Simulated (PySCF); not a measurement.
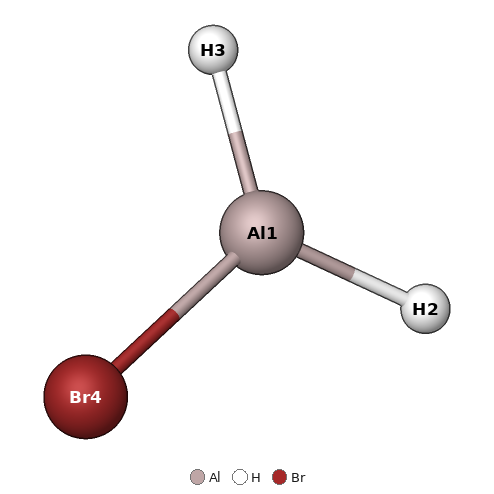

The geometry was computed by an optimisation with PBE0-D3(BJ)/def2-SVP. No frequency run is at hand to confirm it as a minimum. Method: B3LYP/pcJ-1 (pcSseg-1 on Br) indirect spin-spin coupling, non-relativistic, gas phase (PySCF 2.14.0). Isotopes: 27Al, 1H.

Give the spin–spin coupling constants of these pairs, with the number of bonds between them: Al1/H2, Al1/H3, H2/H3.

```
   pair  bonds apart  J (Hz)
Al1, H2            1   389.8
Al1, H3            1   390.2
 H2, H3            2    65.6
```

The PySCF run behind this (4 atoms in its input) took 2.7 s (wall time) on one thread (processor not recorded).
